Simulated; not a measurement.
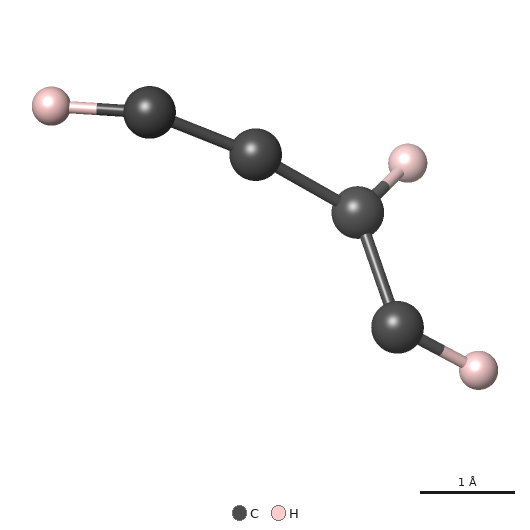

Starting geometry of the run.

Input file:

```yaml
crystal:
  periodic: [false, false, false]
  atoms:
    - {symbol: C, position_ang: [0.197896, -2.295501, 1.163659]}
    - {symbol: C, position_ang: [0.372099, -1.204820, 0.537896]}
    - {symbol: C, position_ang: [0.479488, 0.106866, 0.101895]}
    - {symbol: C, position_ang: [-0.543690, 0.748280, -0.517774]}
    - {symbol: H, position_ang: [1.421832, 0.628089, 0.257080]}
    - {symbol: H, position_ang: [-0.435340, 1.767945, -0.868278]}
    - {symbol: H, position_ang: [-0.104387, -2.847084, 2.016877]}
basis:
  gaussian: {orbitals: def2-SVP}
magnetization: {spin_polarized: true, initial_magnetization: 1}
hamiltonian: {xc: pbe, dispersion: d4}
relax: {f_tol: 0.03, max_steps: 250}
```

It was started with:

```sh
dft run in.yaml --threads 2 --pin off --events-out ev --progress --plain --max-ram 4352MiB
```

What the program printed (its end):

```
806 factors; their error is unknown
mean field -4183.15224003 eV, -153.7280093788 hartree, gradient 9.2e-6 eV, S^2 0.764366; 1 other end points of the search recorded, 0 dependent functions left out
the calculation of the forces begins
reference -4183.15226713 eV, -153.7280103747 hartree; 14, 13 occupied and 57, 58 virtual orbitals, 806 factors
Total energy: -4183.25785172 eV, -153.7318905367 hartree
Atom 0 at     0.133631    -2.192932     1.340310 Å, force     0.006494    -0.012774     0.007758 eV/Å
Atom 1 at     0.262242    -1.113650     0.773794 Å, force    -0.009174     0.007468    -0.001129 eV/Å
Atom 2 at     0.460080     0.142091     0.128403 Å, force     0.000945    -0.012121    -0.003601 eV/Å
Atom 3 at    -0.470263     0.854699    -0.509322 Å, force    -0.000328     0.001133     0.002665 eV/Å
Atom 4 at     1.497890     0.548719     0.170011 Å, force     0.002339     0.003962     0.001782 eV/Å
Atom 5 at    -0.504529     1.809952    -1.048786 Å, force    -0.000103     0.005280    -0.003205 eV/Å
Atom 6 at     0.008848    -3.145103     1.836946 Å, force    -0.000175     0.007054    -0.004270 eV/Å
Dipole moment:     0.126431     0.110787    -0.028907 e Å
```

A run of the calculation behind this (7 atoms in its input) took 18 s (wall time) on 2 threads of Intel Xeon Platinum 8259CL. The host was shared with other jobs. The program was a development build.
